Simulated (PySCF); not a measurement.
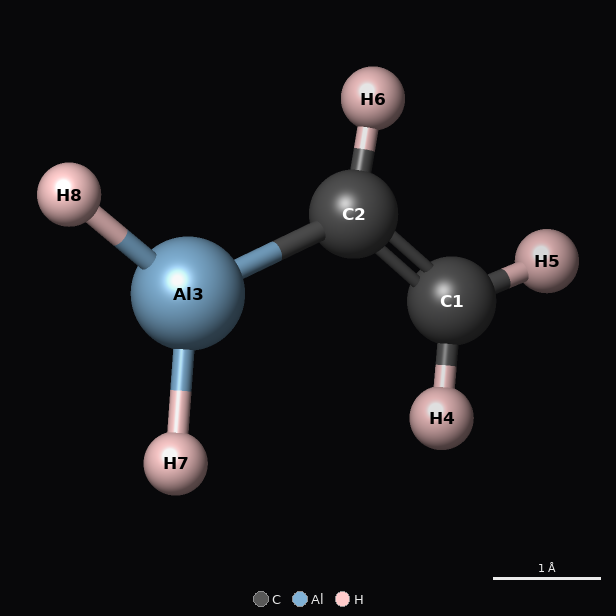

Numbered structure. The computed structure is the end point of a PBE0-D3(BJ)/def2-SVP optimisation. No frequency run is at hand to confirm it as a minimum.

Estimate the angles C2–C1–H4, C2–C1–H5, H4–C1–H5, C1–C2–Al3, C1–C2–H6, Al3–C2–H6, C2–Al3–H7, C2–Al3–H8, H7–Al3–H8.

```csv
angle,degrees
C2–C1–H4,121.8
C2–C1–H5,122.9
H4–C1–H5,115.3
C1–C2–Al3,120.3
C1–C2–H6,116.5
Al3–C2–H6,123.2
C2–Al3–H7,117.0
C2–Al3–H8,121.9
H7–Al3–H8,121.0
```

Run time: the PBE0-D3(BJ)/def2-SVP geometry optimisation behind this (8 atoms in its input) needed 7 s on one thread (processor not recorded).
